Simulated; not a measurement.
Run report: AlHCl$_{2}$, molecular dynamics (part 1 of 3)

The run: molecular dynamics of AlHCl$_{2}$. Method and program: RKS PBE-D4/def2-mTZVP.

It belongs to a series of runs on one base structure; here: dynamics from the highest image of the converged band. Figures and captions count atoms from 1; the log counts them from 0 in places.

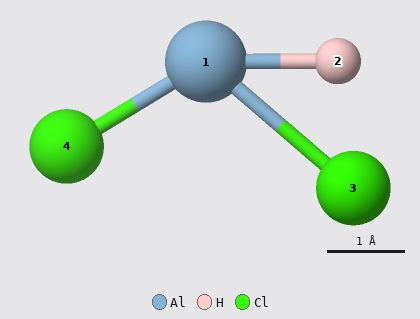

Fig. 1: The structure as given in the input (ball-and-stick view, seen on its broad side; atoms are numbered from 1 in the order of the input). Sticks mark near contacts. Bond lengths as drawn: Al–Cl 2.13 to 2.56 Å and Al–H 1.72 Å.

Input:
```yaml
crystal:
  periodic: [false, false, false]
  atoms:
    - { symbol: Al, position_ang: [-0.409458, -1.0e-06, 0.560063] }
    - { symbol: H, position_ang: [1.075334, 0.0, 1.43633] }
    - { symbol: Cl, position_ang: [2.109178, 1.0e-06, 0.109725] }
    - { symbol: Cl, position_ang: [-1.408255, 1.0e-06, -1.316918] }
basis:
  gaussian: { orbitals: def2-mTZVP }
hamiltonian:
  xc: pbe
  dispersion: d4
md:
  timestep: 0.5
  n_steps: 200
  ensemble: nve
  temperature: 300.0
  initial_velocities: maxwell_boltzmann
  seed: 9708
```

Hardware: 2 threads of Intel Xeon (Granite Rapids), 32 GiB of memory available, shared host.

Command:
```bash
dft run input.yaml --threads 2 --pin off --max-ram 3072MiB --backend cpu --events-out ev --progress --plain --runs-dir out
```

Log:
```
Engine: dft, x86_64-unknown-linux-gnu
Functional definition: PBE
  parameter kappa = 0.804
  parameter beta = 0.06672455060314922
  exchange = pbe_x(kappa = kappa, mu = beta*pi^2/3)
  correlation = pbe_c(beta = beta)
733 factors; their error is unknown
mean field evaluation 1: about -31643.9330 eV, gradient 2.3e1 eV
mean field evaluation 2: about -31630.8525 eV, gradient 6.7e1 eV
mean field evaluation 4: about -31645.7812 eV, gradient 6.3e0 eV
mean field evaluation 8: about -31645.9157 eV, gradient 1.1e-1 eV
mean field evaluation 16: about -31645.8916 eV, gradient 2.1e-5 eV
mean field -31645.89159785 eV, -1162.9650658652 hartree, gradient 2.1e-5 eV, S^2 0.000000; 0 other end points of the search recorded, 0 dependent functions left out
the calculation of the forces begins
reference -31645.89163183 eV, -1162.9650671139 hartree; 24, 24 occupied and 45, 45 virtual orbitals, 733 factors
md step     0: t =     0.00 fs  T =   300.0 K  F+E_penalty+E_count = -31645.98212872 eV  E_kin = 0.077556 eV  conserved = -31645.90457272 eV  (28 SCF iters)
these checks for a lower state are left out or cut short: starts, cluster_reference, orbital_swaps, neighbouring_geometries, increment
733 factors; their error is unknown
mean field -31645.89140541 eV, -1162.9650587934 hartree, gradient 3.8e-5 eV, S^2 0.000000; 0 other end points of the search recorded, 0 dependent functions left out
the calculation of the forces begins
reference -31645.89143938 eV, -1162.9650600416 hartree; 24, 24 occupied and 45, 45 virtual orbitals, 733 factors
md step     1: t =     0.50 fs  T =   300.5 K  F+E_penalty+E_count = -31645.98226526 eV  E_kin = 0.077693 eV  conserved = -31645.90457237 eV  (26 SCF iters)
[... from here on the SCF iterations and repeated set-up lines of each step are left out, up to the last step ...]
md step     2: t =     1.00 fs  T =   302.0 K  F+E_penalty+E_count = -31645.98264634 eV  E_kin = 0.078075 eV  conserved = -31645.90457129 eV  (26 SCF iters)
md step     3: t =     1.50 fs  T =   304.5 K  F+E_penalty+E_count = -31645.98329020 eV  E_kin = 0.078721 eV  conserved = -31645.90456954 eV  (26 SCF iters)
md step     4: t =     2.00 fs  T =   308.1 K  F+E_penalty+E_count = -31645.98422609 eV  E_kin = 0.079659 eV  conserved = -31645.90456723 eV  (25 SCF iters)
md step     5: t =     2.50 fs  T =   313.0 K  F+E_penalty+E_count = -31645.98549300 eV  E_kin = 0.080929 eV  conserved = -31645.90456444 eV  (25 SCF iters)
md step     6: t =     3.00 fs  T =   319.4 K  F+E_penalty+E_count = -31645.98713834 eV  E_kin = 0.082577 eV  conserved = -31645.90456128 eV  (25 SCF iters)
md step     7: t =     3.50 fs  T =   327.5 K  F+E_penalty+E_count = -31645.98921635 eV  E_kin = 0.084658 eV  conserved = -31645.90455792 eV  (26 SCF iters)
md step     8: t =     4.00 fs  T =   337.4 K  F+E_penalty+E_count = -31645.99178603 eV  E_kin = 0.087232 eV  conserved = -31645.90455449 eV  (25 SCF iters)
md step     9: t =     4.50 fs  T =   349.5 K  F+E_penalty+E_count = -31645.99490868 eV  E_kin = 0.090357 eV  conserved = -31645.90455127 eV  (26 SCF iters)
md step    10: t =     5.00 fs  T =   364.0 K  F+E_penalty+E_count = -31645.99864444 eV  E_kin = 0.094096 eV  conserved = -31645.90454858 eV  (26 SCF iters)
md step    11: t =     5.50 fs  T =   381.0 K  F+E_penalty+E_count = -31646.00304771 eV  E_kin = 0.098501 eV  conserved = -31645.90454687 eV  (25 SCF iters)
md step    12: t =     6.00 fs  T =   400.8 K  F+E_penalty+E_count = -31646.00816098 eV  E_kin = 0.103614 eV  conserved = -31645.90454675 eV  (25 SCF iters)
md step    13: t =     6.50 fs  T =   423.4 K  F+E_penalty+E_count = -31646.01400657 eV  E_kin = 0.109458 eV  conserved = -31645.90454900 eV  (26 SCF iters)
md step    14: t =     7.00 fs  T =   448.8 K  F+E_penalty+E_count = -31646.02057577 eV  E_kin = 0.116021 eV  conserved = -31645.90455464 eV  (26 SCF iters)
md step    15: t =     7.50 fs  T =   476.8 K  F+E_penalty+E_count = -31646.02781520 eV  E_kin = 0.123250 eV  conserved = -31645.90456488 eV  (25 SCF iters)
md step    16: t =     8.00 fs  T =   506.8 K  F+E_penalty+E_count = -31646.03561028 eV  E_kin = 0.131030 eV  conserved = -31645.90458059 eV  (25 SCF iters, 3 dispersion substeps)
md step    17: t =     8.50 fs  T =   538.3 K  F+E_penalty+E_count = -31646.04376794 eV  E_kin = 0.139164 eV  conserved = -31645.90460363 eV  (24 SCF iters, 3 dispersion substeps)
md step    18: t =     9.00 fs  T =   570.0 K  F+E_penalty+E_count = -31646.05199959 eV  E_kin = 0.147365 eV  conserved = -31645.90463484 eV  (25 SCF iters, 3 dispersion substeps)
md step    19: t =     9.50 fs  T =   600.5 K  F+E_penalty+E_count = -31646.05991217 eV  E_kin = 0.155238 eV  conserved = -31645.90467439 eV  (24 SCF iters, 3 dispersion substeps)
md step    20: t =    10.00 fs  T =   627.8 K  F+E_penalty+E_count = -31646.06701395 eV  E_kin = 0.162294 eV  conserved = -31645.90472030 eV  (24 SCF iters, 3 dispersion substeps)
md step    21: t =    10.50 fs  T =   649.8 K  F+E_penalty+E_count = -31646.07274964 eV  E_kin = 0.167982 eV  conserved = -31645.90476783 eV  (24 SCF iters, 3 dispersion substeps)
md step    22: t =    11.00 fs  T =   664.4 K  F+E_penalty+E_count = -31646.07657746 eV  E_kin = 0.171769 eV  conserved = -31645.90480843 eV  (25 SCF iters, 3 dispersion substeps)
md step    23: t =    11.50 fs  T =   670.2 K  F+E_penalty+E_count = -31646.07809935 eV  E_kin = 0.173269 eV  conserved = -31645.90482988 eV  (24 SCF iters, 3 dispersion substeps)
md step    24: t =    12.00 fs  T =   667.0 K  F+E_penalty+E_count = -31646.07723911 eV  E_kin = 0.172421 eV  conserved = -31645.90481856 eV  (25 SCF iters, 3 dispersion substeps)
md step    25: t =    12.50 fs  T =   656.3 K  F+E_penalty+E_count = -31646.07443342 eV  E_kin = 0.169669 eV  conserved = -31645.90476432 eV  (24 SCF iters, 3 dispersion substeps)
md step    26: t =    13.00 fs  T =   642.5 K  F+E_penalty+E_count = -31646.07076108 eV  E_kin = 0.166094 eV  conserved = -31645.90466723 eV  (24 SCF iters, 3 dispersion substeps)
md step    27: t =    13.50 fs  T =   631.9 K  F+E_penalty+E_count = -31646.06791015 eV  E_kin = 0.163366 eV  conserved = -31645.90454446 eV  (24 SCF iters, 3 dispersion substeps)
md step    28: t =    14.00 fs  T =   632.3 K  F+E_penalty+E_count = -31646.06789735 eV  E_kin = 0.163468 eV  conserved = -31645.90442981 eV  (24 SCF iters, 3 dispersion substeps)
md step    29: t =    14.50 fs  T =   650.6 K  F+E_penalty+E_count = -31646.07254976 eV  E_kin = 0.168186 eV  conserved = -31645.90436377 eV  (24 SCF iters, 3 dispersion substeps)
md step    30: t =    15.00 fs  T =   690.6 K  F+E_penalty+E_count = -31646.08289812 eV  E_kin = 0.178521 eV  conserved = -31645.90437695 eV  (24 SCF iters, 3 dispersion substeps)
md step    31: t =    15.50 fs  T =   751.4 K  F+E_penalty+E_count = -31646.09873274 eV  E_kin = 0.194259 eV  conserved = -31645.90447384 eV  (24 SCF iters, 3 dispersion substeps)
md step    32: t =    16.00 fs  T =   827.5 K  F+E_penalty+E_count = -31646.11854870 eV  E_kin = 0.213919 eV  conserved = -31645.90462923 eV  (24 SCF iters, 3 dispersion substeps)
md step    33: t =    16.50 fs  T =   909.5 K  F+E_penalty+E_count = -31646.13993013 eV  E_kin = 0.235131 eV  conserved = -31645.90479926 eV  (24 SCF iters, 3 dispersion substeps)
md step    34: t =    17.00 fs  T =   987.4 K  F+E_penalty+E_count = -31646.16021250 eV  E_kin = 0.255272 eV  conserved = -31645.90494033 eV  (24 SCF iters, 3 dispersion substeps)
md step    35: t =    17.50 fs  T =  1052.6 K  F+E_penalty+E_count = -31646.17715010 eV  E_kin = 0.272127 eV  conserved = -31645.90502343 eV  (24 SCF iters, 3 dispersion substeps)
md step    36: t =    18.00 fs  T =  1099.8 K  F+E_penalty+E_count = -31646.18936819 eV  E_kin = 0.284328 eV  conserved = -31645.90503993 eV  (24 SCF iters, 3 dispersion substeps)
md step    37: t =    18.50 fs  T =  1127.6 K  F+E_penalty+E_count = -31646.19651503 eV  E_kin = 0.291518 eV  conserved = -31645.90499734 eV  (24 SCF iters, 3 dispersion substeps)
md step    38: t =    19.00 fs  T =  1138.2 K  F+E_penalty+E_count = -31646.19916475 eV  E_kin = 0.294252 eV  conserved = -31645.90491258 eV  (24 SCF iters, 3 dispersion substeps)
md step    39: t =    19.50 fs  T =  1136.4 K  F+E_penalty+E_count = -31646.19857564 eV  E_kin = 0.293771 eV  conserved = -31645.90480437 eV  (24 SCF iters, 3 dispersion substeps)
md step    40: t =    20.00 fs  T =  1128.4 K  F+E_penalty+E_count = -31646.19640783 eV  E_kin = 0.291719 eV  conserved = -31645.90468920 eV  (24 SCF iters, 3 dispersion substeps)
md step    41: t =    20.50 fs  T =  1121.3 K  F+E_penalty+E_count = -31646.19446273 eV  E_kin = 0.289883 eV  conserved = -31645.90458020 eV  (24 SCF iters, 3 dispersion substeps)
md step    42: t =    21.00 fs  T =  1121.7 K  F+E_penalty+E_count = -31646.19446881 eV  E_kin = 0.289981 eV  conserved = -31645.90448734 eV  (24 SCF iters, 3 dispersion substeps)
md step    43: t =    21.50 fs  T =  1135.3 K  F+E_penalty+E_count = -31646.19791231 eV  E_kin = 0.293494 eV  conserved = -31645.90441867 eV  (25 SCF iters, 3 dispersion substeps)
md step    44: t =    22.00 fs  T =  1166.3 K  F+E_penalty+E_count = -31646.20589824 eV  E_kin = 0.301516 eV  conserved = -31645.90438190 eV  (24 SCF iters, 3 dispersion substeps)
md step    45: t =    22.50 fs  T =  1217.1 K  F+E_penalty+E_count = -31646.21902345 eV  E_kin = 0.314639 eV  conserved = -31645.90438491 eV  (24 SCF iters, 3 dispersion substeps)
md step    46: t =    23.00 fs  T =  1287.4 K  F+E_penalty+E_count = -31646.23725233 eV  E_kin = 0.332816 eV  conserved = -31645.90443585 eV  (24 SCF iters, 3 dispersion substeps)
md step    47: t =    23.50 fs  T =  1374.2 K  F+E_penalty+E_count = -31646.25979918 eV  E_kin = 0.355258 eV  conserved = -31645.90454109 eV  (24 SCF iters, 3 dispersion substeps)
md step    48: t =    24.00 fs  T =  1471.3 K  F+E_penalty+E_count = -31646.28504860 eV  E_kin = 0.380348 eV  conserved = -31645.90470098 eV  (24 SCF iters, 3 dispersion substeps)
md step    49: t =    24.50 fs  T =  1569.2 K  F+E_penalty+E_count = -31646.31057907 eV  E_kin = 0.405676 eV  conserved = -31645.90490295 eV  (24 SCF iters, 3 dispersion substeps)
md step    50: t =    25.00 fs  T =  1656.6 K  F+E_penalty+E_count = -31646.33338907 eV  E_kin = 0.428274 eV  conserved = -31645.90511474 eV  (24 SCF iters, 3 dispersion substeps)
md step    51: t =    25.50 fs  T =  1721.9 K  F+E_penalty+E_count = -31646.35042516 eV  E_kin = 0.445145 eV  conserved = -31645.90527984 eV  (24 SCF iters, 3 dispersion substeps)
md step    52: t =    26.00 fs  T =  1756.6 K  F+E_penalty+E_count = -31646.35944938 eV  E_kin = 0.454122 eV  conserved = -31645.90532749 eV  (24 SCF iters, 3 dispersion substeps)
md step    53: t =    26.50 fs  T =  1759.6 K  F+E_penalty+E_count = -31646.36008888 eV  E_kin = 0.454889 eV  conserved = -31645.90519953 eV  (24 SCF iters, 3 dispersion substeps)
md step    54: t =    27.00 fs  T =  1739.7 K  F+E_penalty+E_count = -31646.35464204 eV  E_kin = 0.449747 eV  conserved = -31645.90489454 eV  (24 SCF iters, 3 dispersion substeps)
md step    55: t =    27.50 fs  T =  1715.5 K  F+E_penalty+E_count = -31646.34800516 eV  E_kin = 0.443503 eV  conserved = -31645.90450184 eV  (24 SCF iters, 3 dispersion substeps)
md step    56: t =    28.00 fs  T =  1710.0 K  F+E_penalty+E_count = -31646.34626141 eV  E_kin = 0.442075 eV  conserved = -31645.90418651 eV  (24 SCF iters, 3 dispersion substeps)
md step    57: t =    28.50 fs  T =  1741.1 K  F+E_penalty+E_count = -31646.35420780 eV  E_kin = 0.450101 eV  conserved = -31645.90410723 eV  (24 SCF iters, 3 dispersion substeps)
md step    58: t =    29.00 fs  T =  1813.1 K  F+E_penalty+E_count = -31646.37303144 eV  E_kin = 0.468717 eV  conserved = -31645.90431486 eV  (24 SCF iters, 3 dispersion substeps)
md step    59: t =    29.50 fs  T =  1914.2 K  F+E_penalty+E_count = -31646.39958499 eV  E_kin = 0.494869 eV  conserved = -31645.90471571 eV  (24 SCF iters, 3 dispersion substeps)
md step    60: t =    30.00 fs  T =  2021.7 K  F+E_penalty+E_count = -31646.42777348 eV  E_kin = 0.522639 eV  conserved = -31645.90513418 eV  (24 SCF iters, 3 dispersion substeps)
md step    61: t =    30.50 fs  T =  2111.0 K  F+E_penalty+E_count = -31646.45116276 eV  E_kin = 0.545745 eV  conserved = -31645.90541740 eV  (24 SCF iters, 3 dispersion substeps)
md step    62: t =    31.00 fs  T =  2165.4 K  F+E_penalty+E_count = -31646.46530329 eV  E_kin = 0.559804 eV  conserved = -31645.90549975 eV  (24 SCF iters, 3 dispersion substeps)
md step    63: t =    31.50 fs  T =  2179.3 K  F+E_penalty+E_count = -31646.46879352 eV  E_kin = 0.563392 eV  conserved = -31645.90540103 eV  (24 SCF iters, 3 dispersion substeps)
md step    64: t =    32.00 fs  T =  2157.9 K  F+E_penalty+E_count = -31646.46305524 eV  E_kin = 0.557868 eV  conserved = -31645.90518732 eV  (25 SCF iters, 3 dispersion substeps)
md step    65: t =    32.50 fs  T =  2113.7 K  F+E_penalty+E_count = -31646.45137090 eV  E_kin = 0.546440 eV  conserved = -31645.90493050 eV  (24 SCF iters, 3 dispersion substeps)
md step    66: t =    33.00 fs  T =  2062.1 K  F+E_penalty+E_count = -31646.43777661 eV  E_kin = 0.533089 eV  conserved = -31645.90468733 eV  (24 SCF iters, 3 dispersion substeps)
md step    67: t =    33.50 fs  T =  2017.9 K  F+E_penalty+E_count = -31646.42615591 eV  E_kin = 0.521662 eV  conserved = -31645.90449387 eV  (24 SCF iters, 3 dispersion substeps)
md step    68: t =    34.00 fs  T =  1993.1 K  F+E_penalty+E_count = -31646.41963601 eV  E_kin = 0.515266 eV  conserved = -31645.90436958 eV  (24 SCF iters, 3 dispersion substeps)
md step    69: t =    34.50 fs  T =  1995.7 K  F+E_penalty+E_count = -31646.42024349 eV  E_kin = 0.515920 eV  conserved = -31645.90432347 eV  (24 SCF iters, 3 dispersion substeps)
md step    70: t =    35.00 fs  T =  2028.4 K  F+E_penalty+E_count = -31646.42873629 eV  E_kin = 0.524378 eV  conserved = -31645.90435837 eV  (24 SCF iters, 3 dispersion substeps)
md step    71: t =    35.50 fs  T =  2089.1 K  F+E_penalty+E_count = -31646.44454714 eV  E_kin = 0.540074 eV  conserved = -31645.90447280 eV  (24 SCF iters, 3 dispersion substeps)
md step    72: t =    36.00 fs  T =  2170.6 K  F+E_penalty+E_count = -31646.46581493 eV  E_kin = 0.561156 eV  conserved = -31645.90465883 eV  (24 SCF iters, 3 dispersion substeps)
md step    73: t =    36.50 fs  T =  2261.5 K  F+E_penalty+E_count = -31646.48953181 eV  E_kin = 0.584634 eV  conserved = -31645.90489747 eV  (24 SCF iters, 3 dispersion substeps)
md step    74: t =    37.00 fs  T =  2346.9 K  F+E_penalty+E_count = -31646.51187489 eV  E_kin = 0.606723 eV  conserved = -31645.90515238 eV  (24 SCF iters, 3 dispersion substeps)
md step    75: t =    37.50 fs  T =  2411.6 K  F+E_penalty+E_count = -31646.52880861 eV  E_kin = 0.623443 eV  conserved = -31645.90536598 eV  (24 SCF iters, 3 dispersion substeps)
md step    76: t =    38.00 fs  T =  2442.9 K  F+E_penalty+E_count = -31646.53700011 eV  E_kin = 0.631535 eV  conserved = -31645.90546494 eV  (24 SCF iters, 3 dispersion substeps)
md step    77: t =    38.50 fs  T =  2435.3 K  F+E_penalty+E_count = -31646.53494352 eV  E_kin = 0.629561 eV  conserved = -31645.90538220 eV  (24 SCF iters, 3 dispersion substeps)
md step    78: t =    39.00 fs  T =  2393.8 K  F+E_penalty+E_count = -31646.52393709 eV  E_kin = 0.618838 eV  conserved = -31645.90509862 eV  (24 SCF iters, 3 dispersion substeps)
md step    79: t =    39.50 fs  T =  2334.9 K  F+E_penalty+E_count = -31646.50830354 eV  E_kin = 0.603620 eV  conserved = -31645.90468308 eV  (24 SCF iters, 3 dispersion substeps)
md step    80: t =    40.00 fs  T =  2282.2 K  F+E_penalty+E_count = -31646.49429357 eV  E_kin = 0.590000 eV  conserved = -31645.90429336 eV  (24 SCF iters, 3 dispersion substeps)
md step    81: t =    40.50 fs  T =  2257.5 K  F+E_penalty+E_count = -31646.48771623 eV  E_kin = 0.583608 eV  conserved = -31645.90410834 eV  (24 SCF iters, 3 dispersion substeps)
md step    82: t =    41.00 fs  T =  2271.0 K  F+E_penalty+E_count = -31646.49131345 eV  E_kin = 0.587093 eV  conserved = -31645.90422015 eV  (24 SCF iters, 3 dispersion substeps)
md step    83: t =    41.50 fs  T =  2316.5 K  F+E_penalty+E_count = -31646.50342218 eV  E_kin = 0.598851 eV  conserved = -31645.90457131 eV  (24 SCF iters, 3 dispersion substeps)
md step    84: t =    42.00 fs  T =  2374.3 K  F+E_penalty+E_count = -31646.51880918 eV  E_kin = 0.613814 eV  conserved = -31645.90499472 eV  (24 SCF iters, 3 dispersion substeps)
md step    85: t =    42.50 fs  T =  2420.7 K  F+E_penalty+E_count = -31646.53111746 eV  E_kin = 0.625799 eV  conserved = -31645.90531876 eV  (25 SCF iters, 3 dispersion substeps)
md step    86: t =    43.00 fs  T =  2436.9 K  F+E_penalty+E_count = -31646.53542557 eV  E_kin = 0.629975 eV  conserved = -31645.90545046 eV  (24 SCF iters, 3 dispersion substeps)
md step    87: t =    43.50 fs  T =  2414.9 K  F+E_penalty+E_count = -31646.52969405 eV  E_kin = 0.624304 eV  conserved = -31645.90539031 eV  (24 SCF iters, 3 dispersion substeps)
md step    88: t =    44.00 fs  T =  2358.2 K  F+E_penalty+E_count = -31646.51483049 eV  E_kin = 0.609633 eV  conserved = -31645.90519765 eV  (24 SCF iters, 3 dispersion substeps)
md step    89: t =    44.50 fs  T =  2277.9 K  F+E_penalty+E_count = -31646.49384060 eV  E_kin = 0.588894 eV  conserved = -31645.90494620 eV  (24 SCF iters, 3 dispersion substeps)
```

The PBE-D4/def2-mTZVP dynamics run behind this (4 atoms in its input) took 66 s (wall time) on 2 threads of Intel Xeon 6975P-C (Granite Rapids). The machine was shared with other jobs. The program was a development build.
